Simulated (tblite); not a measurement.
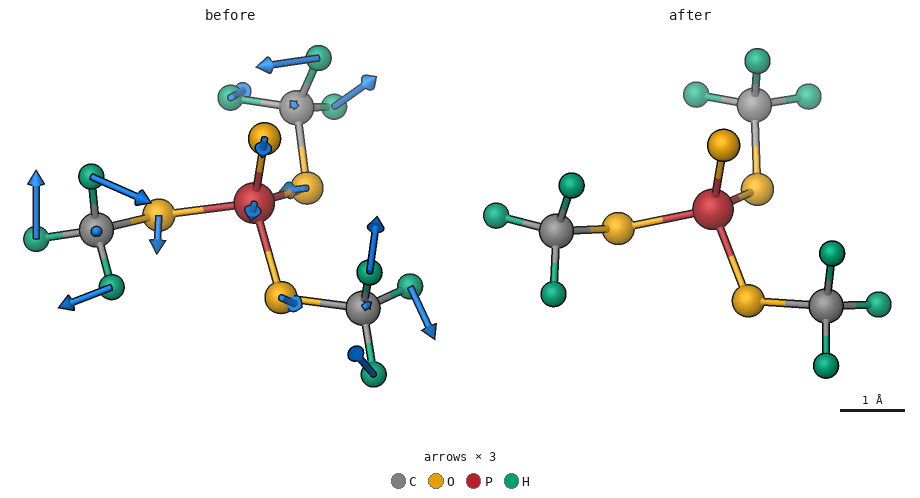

The structure of C3H9O4P before (left) and after (right) a relaxation, at one scale. The blue arrows give the displacements, 3 times their true length.

A ball-and-stick model, seen from a free direction.

All numbers below come from GFN2-xTB geometry optimisation, gas phase (tblite 0.8.0). 

Describe what moved and what it gained.

Answer. The largest moves after the best rigid fit, 0.38 Å, are those of H atoms. Largest moves by element: H 0.38 Å, O 0.22 Å, P 0.14 Å, C 0.06 Å. Among the contacts that change: O–P 1.617 → 1.595 Å, O–P 1.485 → 1.466 Å, C–O 1.428 → 1.419 Å, C–H 1.099 → 1.091 Å. Among other motions, groups turn about C–O by about 30°, C–O by about 30°, C–O by about 25°. The energy falls by 11.7 kJ/mol in 59 geometry steps. The run took 0.27 s on 1 thread of Intel(R) Xeon(R) 6975P-C, with other jobs on the host.
